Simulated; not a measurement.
# TiGe: response at fixed volumes, part 2 of 2

Aim: for TiGe, find the volume at zero pressure and see how it responds at chosen volumes.

DFT PBE, scalar-relativistic, plane waves, PAW. The steps go on from the part before. This is a trial structure built by rule; it need not be a known or stable form of this composition.

## 7. Elastic constants at 1.000 V0

File input.yaml:

```yaml
crystal:
  lattice:
    - [0.0, 2.5962, 2.5962]
    - [2.5962, 0.0, 2.5962]
    - [2.5962, 2.5962, 0.0]
  atoms:
    - { symbol: Ti, position: [0.0, 0.0, 0.0] }
    - { symbol: Ge, position: [0.5, 0.5, 0.5] }
basis:
  ecutwfc: 420
kpoints:
  mp_grid: { grid: [10, 10, 10] }
hamiltonian:
  xc: pbe
scf:
  occupations: { method: fermi_dirac, width: 0.15 }
output:
  forces: true
  stress: true
  eigenvalues: true
elastic:
  mode: relaxed_ion
  amplitude: 0.005
```

On the command line:

```sh
dft run input.yaml --threads 4 --pin off --max-ram 12288MiB --backend cpu --events-out ev --progress --plain --runs-dir out
```

The log of the run:

```text
Warning: RAYON_NUM_THREADS=4 ignored (pool sized by the plan → 4); use --threads N
band count auto-derived: 18 (N_el = 26.0; filled up to band 13; 17 by the electrons, moments and atoms)
Engine: dft, x86_64-unknown-linux-gnu
Pseudopotentials: kind: paw
Pseudopotential: Ti, paw, valence charge 12, recommended cutoff 420 eV (normal), Ti.paw
Pseudopotential: Ge, paw, valence charge 14, recommended cutoff 420 eV (normal), Ge.paw
Functional definition: PBE
  parameter kappa = 0.804
  parameter beta = 0.06672455060314922
  exchange = pbe_x(kappa = kappa, mu = beta*pi^2/3)
  correlation = pbe_c(beta = beta)
Crystal: 2 atoms, lattice volume = 34.998 Å³
Basis set: ecut = 420 eV, 701 PW (Γ), exchange–correlation on 50×50×50 points (8 copies of the dense FFT grid, shifted against one another)
Bands: 18, of which v1, the nominal top of the filled ones, is band 13 counted from 1 (12 counted from 0)
Symmetry: 48 space group operations
Space group: Fm-3m (ITA 225), of the structure as read, at distance tolerance 3.3e-5 Å
k-points: 47 of 1000
Non-local potential: Ti, projectors of the file, l = 0: 3, l = 1: 2, l = 2: 3, l = 3: 1
Non-local potential: Ge, projectors of the file, l = 0: 2, l = 1: 2, l = 2: 3, l = 3: 1
PAW form: soft (Blöchl's): semilocal exchange-correlation on the pseudo side does not see the compensation charge
PAW one-centre angular grid: Ti, 590 points (default); XC on 64 Gauss nodes
PAW one-centre angular grid: Ge, 590 points (default); XC on 64 Gauss nodes
Initial density: superposition of atomic densities (neutral atoms: chi_scale 0, normalization atom), corrected by the library's trained network
Initial wavefunctions: pseudopotential atomic-orbital guess
Functional: x = pbe(κ = 0.804, μ = 0.2195149727645171), c = pbe(β = 0.06672455060314922)
SCF iter   1: F=—  HF=-6795.627836 eV  |F-HF|=—  |Δ(HF+E_count)|=         —  Δρ=5.38e-3  dr2=1.06e-2  ethr=1.77e-3  ⟨swp⟩=4.7  Hψ=3467  notcnv=0
preconditioner: auto → Kerker (q_TF=auto, 2.596 Å⁻¹)  [metal: Δε(μ)=0.047 eV  Ē_g=17.490 eV  σ=0.150 eV  W_gap=0.08  n_scr=14 (ndim 8)  ℏωp=26.6 eV  f_vac=0.000  D(μ)=0.74/eV (n_scr^D=0)]
SCF iter   2: F=—  HF=-6795.626855 eV  |F-HF|=—  |Δ(HF+E_count)|=   9.80e-4  Δρ=3.30e-3  dr2=4.13e-3  ethr=4.06e-5  ⟨swp⟩=1.0  Hψ=1222  notcnv=0
SCF iter   3: F=—  HF=-6795.626484 eV  |F-HF|=—  |Δ(HF+E_count)|=   3.71e-4  Δρ=8.02e-4  dr2=2.22e-4  ethr=1.59e-5  ⟨swp⟩=2.3  Hψ=1277  notcnv=0
SCF iter   4: F=—  HF=-6795.626317 eV  |F-HF|=—  |Δ(HF+E_count)|=   1.67e-4  Δρ=2.81e-4  dr2=2.41e-5  ethr=8.53e-7  ⟨swp⟩=2.0  Hψ=1210  notcnv=0
SCF iter   5: F=—  HF=-6795.626320 eV  |F-HF|=—  |Δ(HF+E_count)|=   2.85e-6  Δρ=7.19e-5  dr2=7.41e-7  ethr=9.27e-8  ⟨swp⟩=2.0  Hψ=1273  notcnv=0
SCF iter   6: F=—  HF=-6795.626323 eV  |F-HF|=—  |Δ(HF+E_count)|=   3.27e-6  Δρ=1.17e-5  dr2=4.03e-8  ethr=2.85e-9  ⟨swp⟩=2.0  Hψ=1143  notcnv=0
SCF iter   7: F=—  HF=-6795.626323 eV  |F-HF|=—  |Δ(HF+E_count)|=   9.07e-9  Δρ=3.30e-6  dr2=2.86e-9  ethr=1.55e-10  ⟨swp⟩=2.0  Hψ=1263  notcnv=0
SCF iter   8: F=—  HF=-6795.626323 eV  |F-HF|=—  |Δ(HF+E_count)|=  1.35e-10  Δρ=6.38e-7  dr2=1.91e-10  ethr=1.10e-11  ⟨swp⟩=2.8  Hψ=1581  notcnv=0
SCF iter   9: F=—  HF=-6795.626323 eV  |F-HF|=—  |Δ(HF+E_count)|=  9.09e-12  Δρ=1.30e-7  dr2=3.53e-12  ethr=7.34e-13 (applied; sched 1.00e-12)  ⟨swp⟩=2.1  Hψ=1022  notcnv=0
SCF iter  10: F=-6795.626323 eV  HF=-6795.626323 eV  |F-HF|=1.82e-12  |Δ(HF+E_count)|=  1.82e-12  Δρ=1.76e-8  dr2=5.10e-14  ethr=1.00e-12  ⟨swp⟩=3.0  Hψ=3490  notcnv=0
SCF 1 converged in 10 iterations: F = -6795.626323 eV  dr2 = 5.10e-14
Crystal: 2 atoms, lattice volume = 34.648 Å³
Basis set: ecut = 420 eV, 661 PW (Γ), exchange–correlation on 50×50×50 points (8 copies of the dense FFT grid, shifted against one another)
Symmetry: 16 space group operations
k-points: 102 of 1000
Initial density: handed on by an earlier stage of this run
Initial wavefunctions: those handed on with the density
[... 2 lines left out ...]
preconditioner: auto → Kerker (q_TF=auto, 2.601 Å⁻¹)  [metal: Δε(μ)=0.006 eV  Ē_g=17.443 eV  σ=0.150 eV  W_gap=0.01  n_scr=14 (ndim 8)  ℏωp=26.8 eV  f_vac=0.000  D(μ)=0.74/eV (n_scr^D=0)]
[... 9 lines left out ...]
SCF 2 converged in 10 iterations: F = -6795.623105 eV  dr2 = 1.72e-14
Crystal: 2 atoms, lattice volume = 35.348 Å³
[... 2 lines left out ...]
preconditioner: auto → Kerker (q_TF=auto, 2.592 Å⁻¹)  [metal: Δε(μ)=0.009 eV  Ē_g=17.368 eV  σ=0.150 eV  W_gap=0.01  n_scr=14 (ndim 8)  ℏωp=26.5 eV  f_vac=0.000  D(μ)=0.76/eV (n_scr^D=0)]
[... 7 lines left out ...]
SCF 3 converged in 8 iterations: F = -6795.624174 eV  dr2 = 3.30e-14
Crystal: 2 atoms, lattice volume = 35.173 Å³
[... 1 line left out ...]
preconditioner: auto → Kerker (q_TF=auto, 2.594 Å⁻¹)  [metal: Δε(μ)=0.030 eV  Ē_g=17.390 eV  σ=0.150 eV  W_gap=0.05  n_scr=14 (ndim 8)  ℏωp=26.6 eV  f_vac=0.000  D(μ)=0.76/eV (n_scr^D=0)]
[... 5 lines left out ...]
SCF 4 converged in 6 iterations: F = -6795.625878 eV  dr2 = 5.19e-15
Crystal: 2 atoms, lattice volume = 34.823 Å³
Basis set: ecut = 420 eV, 685 PW (Γ), exchange–correlation on 50×50×50 points (8 copies of the dense FFT grid, shifted against one another)
[... 1 line left out ...]
preconditioner: auto → Kerker (q_TF=auto, 2.599 Å⁻¹)  [metal: Δε(μ)=0.027 eV  Ē_g=17.435 eV  σ=0.150 eV  W_gap=0.05  n_scr=14 (ndim 8)  ℏωp=26.7 eV  f_vac=0.000  D(μ)=0.75/eV (n_scr^D=0)]
[... 6 lines left out ...]
SCF 5 converged in 7 iterations: F = -6795.625424 eV  dr2 = 1.45e-14
Crystal: 2 atoms, lattice volume = 34.997 Å³
Basis set: ecut = 420 eV, 689 PW (Γ), exchange–correlation on 50×50×50 points (8 copies of the dense FFT grid, shifted against one another)
Symmetry: 8 space group operations
k-points: 171 of 1000
[... 2 lines left out ...]
preconditioner: auto → Kerker (q_TF=auto, 2.596 Å⁻¹)  [metal: Δε(μ)=0.010 eV  Ē_g=17.405 eV  σ=0.150 eV  W_gap=0.02  n_scr=14 (ndim 8)  ℏωp=26.6 eV  f_vac=0.000  D(μ)=0.75/eV (n_scr^D=0)]
[... 8 lines left out ...]
SCF 6 converged in 9 iterations: F = -6795.626215 eV  dr2 = 1.21e-14
[... 2 lines left out ...]
preconditioner: auto → Kerker (q_TF=auto, 2.596 Å⁻¹)  [metal: Δε(μ)=0.012 eV  Ē_g=17.405 eV  σ=0.150 eV  W_gap=0.02  n_scr=14 (ndim 8)  ℏωp=26.6 eV  f_vac=0.000  D(μ)=0.75/eV (n_scr^D=0)]
[... 7 lines left out ...]
SCF 7 converged in 8 iterations: F = -6795.626215 eV  dr2 = 1.32e-14
Basis set: ecut = 420 eV, 693 PW (Γ), exchange–correlation on 50×50×50 points (8 copies of the dense FFT grid, shifted against one another)
[... 1 line left out ...]
preconditioner: auto → Kerker (q_TF=auto, 2.596 Å⁻¹)  [metal: Δε(μ)=0.036 eV  Ē_g=17.412 eV  σ=0.150 eV  W_gap=0.06  n_scr=14 (ndim 8)  ℏωp=26.6 eV  f_vac=0.000  D(μ)=0.75/eV (n_scr^D=0)]
[... 1 line left out ...]
SCF iter   3: F=—  HF=-6795.626294 eV  |F-HF|=—  |Δ(HF+E_count)|=   3.94e-6  Δρ=9.55e-8  dr2=1.30e-12  ethr=1.00e-12  ⟨swp⟩=2.0  Hψ=5505  notcnv=0
SCF iter   4: F=—  HF=-6795.626294 eV  |F-HF|=—  |Δ(HF+E_count)|=  2.73e-12  Δρ=5.25e-8  dr2=7.23e-13  ethr=1.00e-12  ⟨swp⟩=4.2  Hψ=9958  notcnv=0
SCF iter   5: F=—  HF=-6795.626294 eV  |F-HF|=—  |Δ(HF+E_count)|=  9.09e-13  Δρ=2.90e-8  dr2=2.21e-13  ethr=2.78e-15 (applied; sched 1.00e-12)  ⟨swp⟩=2.0  Hψ=4151  notcnv=0
SCF iter   6: F=-6795.626294 eV  HF=-6795.626294 eV  |F-HF|=9.09e-13  |Δ(HF+E_count)|=  1.82e-12  Δρ=3.38e-9  dr2=5.74e-15  ethr=1.00e-12  ⟨swp⟩=4.0  Hψ=8947  notcnv=0
SCF 8 converged in 6 iterations: F = -6795.626294 eV  dr2 = 5.74e-15
SCF iter   1: F=—  HF=-6795.626279 eV  |F-HF|=—  |Δ(HF+E_count)|=         —  Δρ=9.76e-5  dr2=6.87e-8  ethr=1.00e-12  ⟨swp⟩=9.1  Hψ=21163  notcnv=0
SCF iter   2: F=—  HF=-6795.626291 eV  |F-HF|=—  |Δ(HF+E_count)|=   1.14e-5  Δρ=4.96e-5  dr2=1.77e-8  ethr=1.00e-12  ⟨swp⟩=2.0  Hψ=6869  notcnv=0
SCF iter   3: F=—  HF=-6795.626294 eV  |F-HF|=—  |Δ(HF+E_count)|=   3.94e-6  Δρ=9.53e-8  dr2=1.31e-12  ethr=1.00e-12  ⟨swp⟩=2.0  Hψ=5506  notcnv=0
SCF iter   4: F=—  HF=-6795.626294 eV  |F-HF|=—  |Δ(HF+E_count)|=    0.00e0  Δρ=5.24e-8  dr2=7.22e-13  ethr=1.00e-12  ⟨swp⟩=4.2  Hψ=9958  notcnv=0
SCF iter   5: F=—  HF=-6795.626294 eV  |F-HF|=—  |Δ(HF+E_count)|=  1.82e-12  Δρ=2.90e-8  dr2=2.21e-13  ethr=2.78e-15 (applied; sched 1.00e-12)  ⟨swp⟩=2.0  Hψ=4146  notcnv=0
SCF iter   6: F=-6795.626294 eV  HF=-6795.626294 eV  |F-HF|=9.09e-13  |Δ(HF+E_count)|=  3.64e-12  Δρ=3.39e-9  dr2=5.86e-15  ethr=1.00e-12  ⟨swp⟩=4.0  Hψ=8947  notcnv=0
SCF 9 converged in 6 iterations: F = -6795.626294 eV  dr2 = 5.86e-15
SCF converged after 10 iterations
Free energy (F): -6795.626323 eV
Harris-Foulkes:  -6795.626323 eV  (|F-HF|=1.82e-12)
Internal energy: -6795.566962 eV  (E = F + TS)
E sigma→0 (E₀):  -6795.596642 eV
Entropy (-TS):   -0.059361 eV (-29.681 meV/atom)
Fermi energy:    12.373429 eV
--- Per-component energies (eV) ---
  E_band       = -260.365763
  E_kinetic    = 384.963682
  E_local      = -2992.673568  (includes V_loc(G=0)·N_el)
  E_nonlocal   = 426.613552
  E_hartree    = 1295.812221
  E_xc         = -174.155413
  E_vxc        = -188.057183  (∫ρ·V_xc dr)
  E_paw        = -3066.902971  (= ΣΔE_a)
  E_vpaw       = -482.837041  (= ΣTr[D̂ρ^β])
  E_aug_tail   = 0.000350  (compensation charges beyond the density's cutoff)
  E_ewald      = -2669.224814
  E_smearing   = -0.059361  (= −TS)
  E_closure    = -0.000000  (closes the sum)
  Σ components = -6795.626323   (vs F -6795.626323, Δ=0.00e0)
--- Forces (eV/Å), atoms counted from 1 ---
  atom   1  Ti    -0.00000000     0.00000000    -0.00000000
  atom   2  Ge     0.00000000    -0.00000000    -0.00000000
  max |Σ_I F_I| component: 2.80e-29 eV/Å
--- Stress (GPa, compression-positive) ---
        0.194818      -0.000000      -0.000000
       -0.000000       0.194818      -0.000000
       -0.000000      -0.000000       0.194818
  P = ⅓ Tr σ = 0.1948 GPa (1.948 kbar)
--- Band table (eV; the first three rows and the last of 47) ---
  k-point 0: bands = ["-44.7006", "-20.9483", "-20.9483", "-20.9483", "-11.4687", "-11.4687", "-11.4314", "-11.4314", "-11.4314", "1.6155", "12.5149", "12.5149", "12.5149", "12.9338", "12.9338", "15.6130", "15.6130", "15.6130"]
  k-point 1: bands = ["-44.7000", "-20.9560", "-20.9498", "-20.9498", "-11.4665", "-11.4665", "-11.4308", "-11.4303", "-11.4303", "1.7788", "12.1545", "12.3987", "12.3987", "12.7583", "12.7583", "15.1442", "16.1096", "16.1096"]
  k-point 2: bands = ["-44.6983", "-20.9759", "-20.9536", "-20.9536", "-11.4610", "-11.4610", "-11.4293", "-11.4272", "-11.4272", "2.2557", "11.0468", "11.7606", "11.7606", "12.9644", "12.9644", "14.5743", "17.1032", "17.1032"]
  k-point 46: bands = ["-44.6920", "-21.0029", "-20.9903", "-20.9810", "-11.4657", "-11.4503", "-11.4291", "-11.4198", "-11.4103", "4.5811", "9.2605", "9.8182", "10.4786", "13.8832", "14.1877", "14.1887", "14.5366", "15.1830"]
--- Elastic constants: 2 strain directions × 4 members + reference (group order 48) ---
  dense FFT box of the reference and of every strained cell: 25×25×25
  strains applied: 11, 23; error gains: componentwise 1.00 (the most a stress slope's error grows in a printed constant), spectral 1.73 (1 for all six strains in a standard setting)
  C = ∂σ_k/∂η_j (tension-positive GPa; Voigt order 11 22 33 23 13 12):
       245.295     41.442     41.442     -0.000      0.000      0.000
        41.442    245.295     41.442     -0.000      0.000      0.000
        41.442     41.442    245.295     -0.000     -0.000     -0.000
         0.000      0.000      0.000      9.496      0.000     -0.000
        -0.000      0.000     -0.000     -0.000      9.496      0.000
         0.000     -0.000      0.000     -0.000     -0.000      9.496
  reference stress σ⁰ (GPa):     -0.195     -0.195     -0.195      0.000      0.000      0.000
  C* (energy form; C + prestress term) asymmetry max|C*_kj − C*_jk| = 2.132e-14 GPa — a small one proves nothing (zero by symmetry where the batch's group is 432, −43m or m−3m); a large one is finite-difference/SCF noise where every solve meets its electron count
  moduli (Voigt/Reuss/Hill, GPa): K = 109.39/109.39/109.39   G = 46.47/14.90/30.68   E = 84.18   ν = 0.372
  mechanically stable: yes (min eigenvalue of sym C = 9.50 GPa)
  strain η (Voigt 11):  stress-route row diagonal C_11 = 245.30 GPa, energy-path curvature d²(F+E_count+ΔE)/dδ²/Ω₀ = 245.04 GPa
    cells at ±δ against ±2δ: C11 245.42 and 245.80 GPa, apart by 0.16 % of the column's largest entry
         δ    σ_11 (GPa)             F (eV)   n_scf  n_hpsi   n_pw
    -1.000e-2      -2.8028       -6795.6231055      10   37497    692   relax 0 steps, max|allowed force component| 7.49e-30 eV/Å
    -5.000e-3      -1.4596       -6795.6254243       7   38396    692   relax 0 steps, max|allowed force component| 3.27e-29 eV/Å
     5.000e-3       0.9946       -6795.6258782       6   35432    701   relax 0 steps, max|allowed force component| 7.10e-30 eV/Å
     1.000e-2       2.1132       -6795.6241741       8   31343    708   relax 0 steps, max|allowed force component| 6.31e-30 eV/Å
  strain η (Voigt 23):  stress-route row diagonal C_44 = 9.50 GPa, energy-path curvature d²(F+E_count+ΔE)/dδ²/Ω₀ = 9.45 GPa
    cells at ±δ against ±2δ: C44 9.50 and 9.50 GPa, apart by 0.01 % of the column's largest entry
         δ    σ_23 (GPa)             F (eV)   n_scf  n_hpsi   n_pw
    -1.000e-2      -0.0950       -6795.6262148       9   56613    696   relax 0 steps, max|allowed force component| 4.26e-29 eV/Å
    -5.000e-3      -0.0475       -6795.6262945       6   58981    700   relax 0 steps, max|allowed force component| 2.13e-29 eV/Å
     5.000e-3       0.0475       -6795.6262945       6   58015    700   relax 0 steps, max|allowed force component| 2.13e-29 eV/Å
     1.000e-2       0.0950       -6795.6262148       8   51033    696   relax 0 steps, max|allowed force component| 2.52e-29 eV/Å
```

It took 11 s on 4 threads of Oxide Virtual Turin-like (Zen 5), shared host; peak memory 0.47 GiB.

Derived from the tensor and the density, 5.717 g/cm³, with v_l = √((B+4G/3)/ρ), v_t = √(G/ρ), v_m = [(2/v_t³+1/v_l³)/3]^(−1/3) and Θ = (ħ/k_B)·v_m·(6π²n/V)^(1/3):

| quantity | value |
| --- | --- |
| bulk modulus B | 109.4 GPa |
| shear modulus G | 30.7 GPa |
| B/G | 3.57 |
| universal anisotropy index | 10.59 |
| sound speeds v_l, v_t | 5127, 2317 m/s |
| Debye temperature Θ | 300 K |

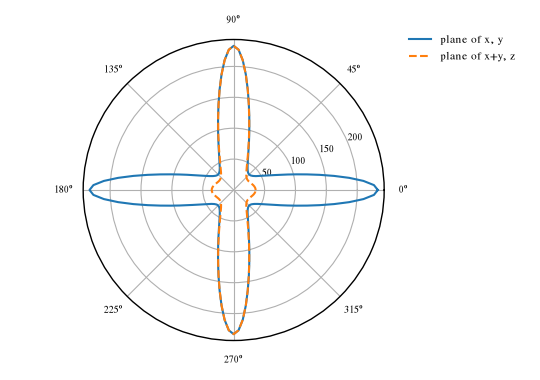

Young's modulus (GPa, as the radius) by direction in planes through the Cartesian axes; the angle runs from the first direction named to the second, and planes that repeat another are left out.

## 8. What came out

What follows sums up all 2 parts.

| quantity | value |
| --- | --- |
| reference volume V0, last point of the coarse search | 17.50 Å³/atom at 0.0 GPa |
| pressure, gap at 1.000 V0 | 0.2 GPa, none (metal) |
| optical modes at Γ | 287 cm⁻¹ |
| C11, C12, C44 (relaxed-ion) | 245, 41, 10 GPa |
| B, G, E (Hill) (relaxed-ion) | 109, 31, 84 GPa |
| Poisson ratio (relaxed-ion) | 0.37 |
| Debye temperature | 300 K |

**Reading.** No zone-centre mode is imaginary. That tests stability at Γ alone. It is stable against strain: the least eigenvalue of C is 9 GPa. B/G = 3.57 lies over 1.75, which by Pugh's rule of thumb suggests ductile behaviour; Young's modulus ranges from about 28 to 233 GPa with direction. For a metal these values are sensitive to the k mesh.
